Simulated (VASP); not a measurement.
# Janus WSSe bilayer: electron bands, by element

Janus WSSe bilayer; a = 3.215 Å in the plane. Calculated in VASP with the PBE functional (a plane-wave cutoff of 350 eV and 12 × 12 × 1 k-points). The size of the dots shows how much of each state lies on each element, as shares of the weight projected on atoms.

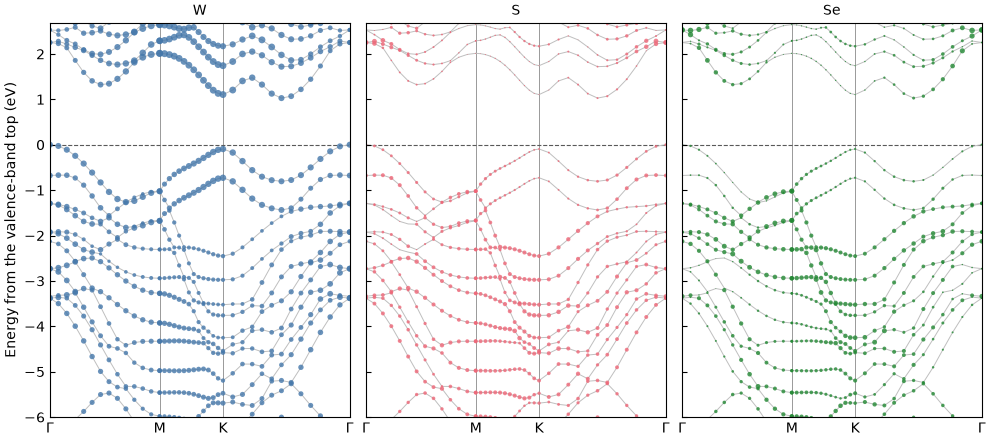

At the valence-band top, at Γ, 74 % of the weight lies on W, 15 % on S and 11 % on Se. At the conduction-band bottom, between K and Γ (about 46 % of the way from K), 74 % of the weight lies on W, 18 % on Se and 8 % on S. Along this path the valence-band top lies at Γ and the conduction-band bottom between K and Γ (about 46 % of the way from K). That makes an indirect gap of 1.03 eV. Vertical transitions start at 1.20 eV, at K. Gaps from PBE tend to fall short of measured ones, often by a third or more. Spin–orbit coupling is left out.

Cost of the run (VASP, SCF and bands, PBE+D3(BJ), WSeS, 6 atoms, k-mesh 12×12×1, cutoff 350 eV): 17 s of wall time on 4 MPI ranks of Intel Xeon 6975P-C (Granite Rapids), shared host.
